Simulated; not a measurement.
Molecular dynamics of C₄H₁₁NSi (part 3 of 3)

C₄H₁₁NSi; RKS BLYP-d3bjatm/def2-SVP. The geometry comes from this level: PBE0-D4/def2-TZVP.

Geometry of the input (Å):
```
C  -0.6357  -0.7165  -2.6099
C  -0.4471  0.2042  -1.6766
C  0.6202  0.1445  -0.6286
N  0.0766  0.2117  0.7137
C  -0.6978  -0.9460  1.1012
Si 0.7981  1.2129  1.9094
H  -0.0054  -1.5993  -2.6655
H  -1.4166  -0.6219  -3.3556
H  -1.0977  1.0753  -1.6303
H  1.2978  0.9949  -0.7686
H  1.2215  -0.7669  -0.7744
H  -0.0902  -1.8625  1.1459
H  -1.1423  -0.7887  2.0864
H  -1.5124  -1.1238  0.3922
H  2.0144  0.6406  2.5682
H  1.2036  2.4841  1.2540
H  -0.2060  1.4573  2.9784
```

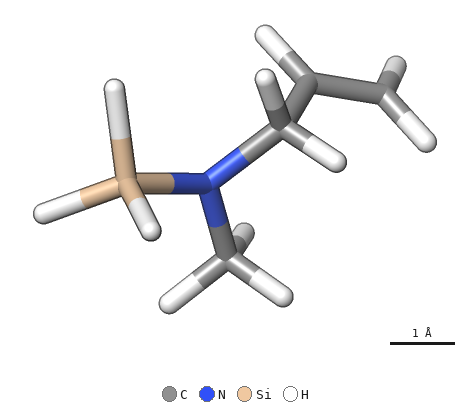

*The geometry at step 25 of the log (stick view, seen at a tilt).*

### Trajectory as extended XYZ, continued
```
17
Properties=species:S:1:pos:R:3:forces:R:3 step=19 time_fs=19.0 energy=-13684.52133 temperature=120.9
C    -0.6817   -0.7443   -2.5912    1.5915  -3.7076  -0.5589
C    -0.4246    0.1958   -1.7338    0.6402   2.4504   1.8582
C     0.6514    0.1811   -0.6279    0.1389   0.4570   0.1776
N     0.0294    0.2119    0.7281    0.4755   0.1828  -0.0636
C    -0.7388   -1.0244    1.0501    1.4852   0.5657  -1.2940
Si    0.8341    1.2495    1.9426   -1.1835  -1.1239   0.0072
H    -0.0254   -1.7041   -2.4949   -1.1645   1.1317  -0.6272
H    -1.4619   -0.6464   -3.3244   -0.5444  -0.2221  -0.6686
H    -1.0859    1.0798   -1.8224    0.3288   0.2767   0.4931
H     1.3339    1.1108   -0.7052   -0.7747  -0.9755  -0.1204
H     1.3365   -0.7281   -0.7193   -0.4821   0.4683  -0.2302
H    -0.0852   -1.9484    0.9061   -0.6394   0.4430   0.2829
H    -1.1782   -0.9585    2.0174   -0.1429  -0.0387   1.6405
H    -1.6105   -1.0656    0.3981   -0.3481  -0.3600  -0.7337
H     2.0467    0.6530    2.5638    0.3357  -0.1437   0.2182
H     1.2416    2.5105    1.3307    0.1188   0.5801  -0.4160
H    -0.1964    1.4900    3.0152    0.1650   0.0158   0.0349
17
Properties=species:S:1:pos:R:3:forces:R:3 step=20 time_fs=20.0 energy=-13684.54397 temperature=132.5
C    -0.6816   -0.7473   -2.5929    1.2786  -3.1009  -0.3224
C    -0.4227    0.1978   -1.7340    0.6665   2.0110   1.5316
C     0.6528    0.1826   -0.6297   -0.0409   0.4517   0.2320
N     0.0276    0.2128    0.7284    0.5460   0.1562  -0.0351
C    -0.7394   -1.0264    1.0479    1.9582   0.7103  -1.4464
Si    0.8345    1.2491    1.9461   -1.1052  -0.9299  -0.1027
H    -0.0471   -1.6896   -2.4848   -0.8146   0.6181  -0.6302
H    -1.4757   -0.6613   -3.3150   -0.4757  -0.1817  -0.6304
H    -1.0800    1.0711   -1.8401    0.1774   0.5566   0.5457
H     1.3304    1.1060   -0.7081   -0.6719  -0.8235  -0.1088
H     1.3350   -0.7218   -0.7196   -0.4099   0.3535  -0.2384
H    -0.1040   -1.9512    0.9011   -0.4208   0.2955   0.2431
H    -1.1686   -0.9661    2.0048   -0.3862   0.0060   2.1708
H    -1.5969   -1.0610    0.4037   -0.8422  -0.3688  -1.0777
H     2.0634    0.6580    2.5539    0.2281  -0.1084   0.2082
H     1.2374    2.5168    1.3194    0.0726   0.4029  -0.3214
H    -0.1973    1.5111    3.0201    0.2399  -0.0486  -0.0180
17
Properties=species:S:1:pos:R:3:forces:R:3 step=21 time_fs=21.0 energy=-13684.63156 temperature=174.2
C    -0.6804   -0.7529   -2.5949    0.5050  -1.8871  -0.2137
C    -0.4201    0.2013   -1.7330    0.6015   1.4270   1.0486
C     0.6541    0.1844   -0.6313   -0.4103   0.3239   0.2837
N     0.0261    0.2138    0.7286    0.6074   0.1103   0.0009
C    -0.7385   -1.0279    1.0445    1.6252   0.9917  -1.0015
Si    0.8346    1.2484    1.9495   -0.9376  -0.6806  -0.2371
H    -0.0766   -1.6692   -2.4808   -0.2000  -0.2803  -0.5498
H    -1.4942   -0.6781   -3.3117   -0.1827  -0.1415  -0.3862
H    -1.0724    1.0677   -1.8525    0.0475   0.7655   0.5674
H     1.3205    1.0934   -0.7120   -0.4036  -0.4444  -0.1044
H     1.3295   -0.7122   -0.7222   -0.2600   0.1352  -0.2396
H    -0.1268   -1.9511    0.8985   -0.0927   0.0197   0.1710
H    -1.1627   -0.9737    2.0131   -0.2973   0.0056   1.8188
H    -1.5912   -1.0599    0.3991   -0.9793  -0.3375  -1.0887
H     2.0823    0.6620    2.5460    0.0769  -0.0515   0.1729
H     1.2339    2.5270    1.3049    0.0082   0.1521  -0.1864
H    -0.1959    1.5319    3.0249    0.2918  -0.1083  -0.0559
17
Properties=species:S:1:pos:R:3:forces:R:3 step=22 time_fs=22.0 energy=-13684.68897 temperature=201.7
C    -0.6789   -0.7600   -2.5971   -0.5183  -0.2786  -0.1676
C    -0.4171    0.2061   -1.7311    0.4269   0.8336   0.4794
C     0.6551    0.1864   -0.6327   -0.9148   0.0712   0.3392
N     0.0250    0.2149    0.7288    0.6548   0.0415   0.0358
C    -0.7363   -1.0286    1.0403    0.6209   1.3212  -0.2462
Si    0.8343    1.2475    1.9529   -0.7151  -0.4215  -0.3845
H    -0.1080   -1.6514   -2.4820    0.5696  -1.4183  -0.3933
H    -1.5143   -0.6961   -3.3121    0.2018  -0.0901  -0.0693
H    -1.0644    1.0717   -1.8595   -0.0068   0.8252   0.5661
H     1.3067    1.0764   -0.7169   -0.0007   0.1179  -0.1079
H     1.3216   -0.7012   -0.7271   -0.0647  -0.1428  -0.2327
H    -0.1505   -1.9508    0.8975    0.2729  -0.3081   0.0836
H    -1.1597   -0.9812    2.0387    0.0137  -0.0147   0.8223
H    -1.5950   -1.0620    0.3840   -0.7042  -0.2751  -0.7384
H     2.1019    0.6655    2.5398   -0.0930   0.0126   0.1249
H     1.2305    2.5386    1.2887   -0.0571  -0.1144  -0.0387
H    -0.1918    1.5515    3.0291    0.3140  -0.1599  -0.0729
17
Properties=species:S:1:pos:R:3:forces:R:3 step=23 time_fs=23.0 energy=-13684.66229 temperature=190.8
C    -0.6777   -0.7673   -2.5994   -1.3205   1.1187  -0.0612
C    -0.4137    0.2115   -1.7289    0.1543   0.3336  -0.0984
C     0.6554    0.1885   -0.6337   -1.4126  -0.2445   0.3944
N     0.0244    0.2160    0.7291    0.6826  -0.0471   0.0621
C    -0.7337   -1.0283    1.0359   -0.5295   1.5324   0.3982
Si    0.8337    1.2464    1.9561   -0.4719  -0.1884  -0.5347
H    -0.1339   -1.6473   -2.4870    1.1486  -2.2682  -0.2303
H    -1.5326   -0.7151   -3.3132    0.5279  -0.0211   0.1893
H    -1.0564    1.0835   -1.8611    0.0345   0.7050   0.5484
H     1.2929    1.0606   -0.7228    0.4374   0.7229  -0.1132
H     1.3130   -0.6916   -0.7342    0.1224  -0.4048  -0.2145
H    -0.1716   -1.9535    0.8973    0.5657  -0.5459   0.0080
H    -1.1565   -0.9889    2.0722    0.3220  -0.0194  -0.2629
H    -1.6054   -1.0668    0.3619   -0.1976  -0.1936  -0.1936
H     2.1207    0.6691    2.5348   -0.2560   0.0703   0.0762
H     1.2265    2.5492    1.2721   -0.1106  -0.3489   0.0979
H    -0.1846    1.5697    3.0327    0.3033  -0.2011  -0.0658
17
Properties=species:S:1:pos:R:3:forces:R:3 step=24 time_fs=24.0 energy=-13684.62638 temperature=174.5
C    -0.6776   -0.7737   -2.6018   -1.4351   1.5763   0.2073
C    -0.4103    0.2171   -1.7267   -0.1694  -0.0348  -0.6135
C     0.6545    0.1904   -0.6345   -1.6756  -0.4677   0.4255
N     0.0243    0.2171    0.7294    0.6886  -0.1444   0.0733
C    -0.7314   -1.0267    1.0318   -1.3639   1.4710   0.7568
Si    0.8330    1.2452    1.9592   -0.2361  -0.0027  -0.6818
H    -0.1489   -1.6648   -2.4942    1.1540  -2.1736  -0.1520
H    -1.5457   -0.7342   -3.3125    0.7012   0.0639   0.3176
H    -1.0482    1.1021   -1.8575    0.1433   0.4408   0.5134
H     1.2833    1.0518   -0.7299    0.7346   1.1209  -0.1015
H     1.3056   -0.6859   -0.7434    0.2389  -0.5594  -0.1790
H    -0.1873   -1.9614    0.8972    0.6925  -0.5495  -0.0341
H    -1.1502   -0.9967    2.1032    0.5020   0.0038  -1.0764
H    -1.6178   -1.0734    0.3379    0.3009  -0.1040   0.3354
H     2.1370    0.6734    2.5305   -0.3911   0.1117   0.0358
H     1.2215    2.5564    1.2564   -0.1451  -0.5218   0.2075
H    -0.1745    1.5859    3.0356    0.2602  -0.2305  -0.0344
17
Properties=species:S:1:pos:R:3:forces:R:3 step=25 time_fs=25.0 energy=-13684.63905 temperature=179.5
C    -0.6787   -0.7788   -2.6040   -0.8855   1.0556   0.6195
C    -0.4069    0.2227   -1.7251   -0.4803  -0.2969  -1.0190
C     0.6522    0.1920   -0.6350   -1.5170  -0.4471   0.3996
N     0.0246    0.2181    0.7298    0.6748  -0.2352   0.0660
C    -0.7302   -1.0239    1.0284   -1.7107   1.1050   0.8583
Si    0.8322    1.2441    1.9620   -0.0294   0.1254  -0.8219
H    -0.1528   -1.7032   -2.5029    0.6405  -1.1399  -0.1544
H    -1.5522   -0.7527   -3.3087    0.6935   0.1554   0.3001
H    -1.0385    1.1249   -1.8489    0.2620   0.1130   0.4538
H     1.2808    1.0536   -0.7379    0.7366   1.0944  -0.0508
H     1.3005   -0.6855   -0.7542    0.2436  -0.5436  -0.1199
H    -0.1964   -1.9745    0.8967    0.6407  -0.2841  -0.0405
H    -1.1391   -1.0046    2.1239    0.5371   0.0487  -1.5232
H    -1.6273   -1.0810    0.3171    0.6465  -0.0153   0.7221
H     2.1495    0.6788    2.5266   -0.4834   0.1311   0.0101
H     1.2151    2.5586    1.2427   -0.1582  -0.6185   0.2818
H    -0.1619    1.5999    3.0382    0.1891  -0.2479   0.0184
17
Properties=species:S:1:pos:R:3:forces:R:3 step=26 time_fs=26.0 energy=-13684.66093 temperature=189.6
C    -0.6805   -0.7831   -2.6056   -0.0933   0.2116   1.0718
C    -0.4040    0.2281   -1.7242   -0.7211  -0.5070  -1.2959
C     0.6488    0.1931   -0.6351   -0.9616  -0.1976   0.3068
N     0.0254    0.2190    0.7302    0.6449  -0.3067   0.0401
C    -0.7304   -1.0203    1.0256   -1.6165   0.5534   0.7719
Si    0.8314    1.2430    1.9645    0.1300   0.1924  -0.9493
H    -0.1505   -1.7525   -2.5130    0.0206   0.1633  -0.1566
H    -1.5520   -0.7698   -3.3020    0.5223   0.2408   0.1556
H    -1.0263    1.1488   -1.8360    0.3359  -0.1939   0.3636
H     1.2853    1.0659   -0.7464    0.4531   0.6594   0.0407
H     1.2977   -0.6904   -0.7663    0.1426  -0.3629  -0.0366
H    -0.1993   -1.9904    0.8958    0.4796   0.1421  -0.0280
H    -1.1229   -1.0119    2.1300    0.4468   0.1030  -1.6134
H    -1.6306   -1.0888    0.3032    0.7924   0.0643   0.9246
H     2.1575    0.6854    2.5227   -0.5238   0.1264   0.0023
H     1.2072    2.5549    1.2318   -0.1498  -0.6339   0.3164
H    -0.1475    1.6116    3.0409    0.0980  -0.2545   0.0859
17
Properties=species:S:1:pos:R:3:forces:R:3 step=27 time_fs=27.0 energy=-13684.65283 temperature=185.8
C    -0.6823   -0.7872   -2.6065    0.6117  -0.4195   1.4806
C    -0.4016    0.2331   -1.7244   -0.8561  -0.7099  -1.4423
C     0.6446    0.1942   -0.6349   -0.2302   0.1149   0.1721
N     0.0266    0.2196    0.7306    0.6017  -0.3514  -0.0005
C    -0.7319   -1.0162    1.0234   -1.1836  -0.0038   0.5275
Si    0.8306    1.2419    1.9667    0.2251   0.1982  -1.0540
H    -0.1481   -1.8002   -2.5247   -0.4192   1.1935  -0.1125
H    -1.5469   -0.7845   -3.2939    0.2382   0.3111  -0.0732
H    -1.0109    1.1709   -1.8196    0.3327  -0.4180   0.2430
H     1.2941    1.0846   -0.7545    0.0459   0.0488   0.1480
H     1.2963   -0.6987   -0.7787   -0.0149  -0.0880   0.0628
H    -0.1976   -2.0049    0.8947    0.2981   0.5655  -0.0166
H    -1.1024   -1.0183    2.1207    0.2473   0.1548  -1.3515
H    -1.6263   -1.0959    0.2982    0.7327   0.1270   0.9367
H     2.1604    0.6932    2.5189   -0.5075   0.0978   0.0140
H     1.1978    2.5451    1.2238   -0.1206  -0.5676   0.3087
H    -0.1322    1.6208    3.0445   -0.0012  -0.2532   0.1572
17
Properties=species:S:1:pos:R:3:forces:R:3 step=28 time_fs=28.0 energy=-13684.61981 temperature=169.4
C    -0.6837   -0.7916   -2.6061    1.0907  -0.6945   1.7826
C    -0.3999    0.2375   -1.7258   -0.8734  -0.9276  -1.4648
C     0.6402    0.1953   -0.6347    0.4410   0.3418   0.0331
N     0.0283    0.2200    0.7310    0.5460  -0.3682  -0.0487
C    -0.7344   -1.0121    1.0217   -0.4827  -0.4261   0.1197
Si    0.8300    1.2409    1.9686    0.2410   0.1454  -1.1220
H    -0.1497   -1.8365   -2.5374   -0.6244   1.7986  -0.0262
H    -1.5394   -0.7962   -3.2864   -0.0708   0.3649  -0.3158
H    -0.9924    1.1889   -1.8009    0.2441  -0.5267   0.0989
H     1.3034    1.1037   -0.7611   -0.3175  -0.4967   0.2401
H     1.2948   -0.7078   -0.7904   -0.1659   0.1881   0.1636
H    -0.1931   -2.0141    0.8935    0.1556   0.8667  -0.0175
H    -1.0795   -1.0231    2.0984   -0.0505   0.1929  -0.7212
H    -1.6150   -1.1019    0.3022    0.4682   0.1646   0.7573
H     2.1585    0.7020    2.5152   -0.4342   0.0473   0.0449
H     1.1873    2.5299    1.2188   -0.0721  -0.4224   0.2574
H    -0.1169    1.6276    3.0496   -0.0950  -0.2481   0.2185
17
Properties=species:S:1:pos:R:3:forces:R:3 step=29 time_fs=29.0 energy=-13684.58006 temperature=149.3
C    -0.6842   -0.7967   -2.6043    1.2635  -0.6493   1.9057
C    -0.3989    0.2412   -1.7283   -0.7807  -1.1613  -1.3763
C     0.6361    0.1967   -0.6344    0.9136   0.4332  -0.0828
N     0.0303    0.2201    0.7314    0.4760  -0.3593  -0.0962
C    -0.7372   -1.0084    1.0201    0.4197  -0.6438  -0.4209
Si    0.8294    1.2400    1.9700    0.1691   0.0408  -1.1387
H    -0.1572   -1.8556   -2.5503   -0.6277   2.0029   0.0849
H    -1.5327   -0.8045   -3.2820   -0.2899   0.4068  -0.4809
H    -0.9715    1.2019   -1.7812    0.0801  -0.5140  -0.0576
H     1.3096    1.1181   -0.7655   -0.5488  -0.8505   0.2984
H     1.2916   -0.7152   -0.8007   -0.2620   0.3918   0.2505
H    -0.1871   -2.0149    0.8920    0.0756   0.9945  -0.0325
H    -1.0572   -1.0262    2.0693   -0.4156   0.2089   0.2373
H    -1.5993   -1.1062    0.3133    0.0128   0.1709   0.3969
H     2.1524    0.7112    2.5119   -0.3091  -0.0210   0.0923
H     1.1761    2.5106    1.2163   -0.0069  -0.2069   0.1646
H    -0.1025    1.6320    3.0568   -0.1697  -0.2436   0.2552
17
Properties=species:S:1:pos:R:3:forces:R:3 step=30 time_fs=30.0 energy=-13684.54912 temperature=134.0
C    -0.6836   -0.8022   -2.6010    1.0638  -0.3092   1.7937
C    -0.3985    0.2439   -1.7320   -0.6028  -1.3925  -1.1955
C     0.6328    0.1984   -0.6341    1.1385   0.3992  -0.1619
N     0.0327    0.2200    0.7318    0.3903  -0.3280  -0.1355
C    -0.7397   -1.0051    1.0181    1.3621  -0.6492  -0.9050
Si    0.8288    1.2391    1.9711    0.0152  -0.1007  -1.0955
H    -0.1708   -1.8555   -2.5625   -0.4526   1.8254   0.2060
H    -1.5287   -0.8089   -3.2822   -0.3283   0.4399  -0.4949
H    -0.9498    1.2100   -1.7621   -0.1340  -0.3993  -0.2136
H     1.3106    1.1243   -0.7670   -0.6227  -0.9768   0.3160
H     1.2860   -0.7188   -0.8085   -0.2781   0.4825   0.3117
H    -0.1803   -2.0062    0.8903    0.0618   0.9423  -0.0593
H    -1.0387   -1.0272    2.0424   -0.7594   0.2027   1.2716
H    -1.5834   -1.1089    0.3283   -0.5627   0.1481  -0.0836
H     2.1433    0.7202    2.5095   -0.1449  -0.1004   0.1508
H     1.1648    2.4894    1.2153    0.0696   0.0591   0.0394
H    -0.0897    1.6340    3.0664   -0.2156  -0.2432   0.2556
```

### Summary

```json
{"quantity": "outcome", "value": "finished"}
{"quantity": "mean temperature over the second half", "value": "173 K"}
{"quantity": "trajectory", "value": "30 steps, 30 fs"}
{"quantity": "ensemble", "value": "nve"}
{"quantity": "temperature in the input", "value": "300 K"}
{"quantity": "time step", "value": "1 fs"}
{"quantity": "potential energy (last step)", "value": "−13684.5495 eV"}
{"quantity": "mean-field energy (last step)", "value": "−13683.7340 eV"}
{"quantity": "dispersion energy (last step)", "value": "−0.8155 eV"}
{"quantity": "SCF solution under orbital rotations (last step)", "value": "stable"}
{"quantity": "largest force (length of the vector) (last step)", "value": "2.108 eV/Å"}
{"quantity": "dipole moment (last step)", "value": "0.70 D"}
{"quantity": "hardware", "value": "4 threads of Arm Neoverse V1, 23 GiB of memory available, shared host"}
{"quantity": "wall time", "value": "66 s (CPU time 4.2 min)"}
{"quantity": "peak memory", "value": "0.2 GiB"}
```

### Remarks

So short a trajectory is not equilibrated.
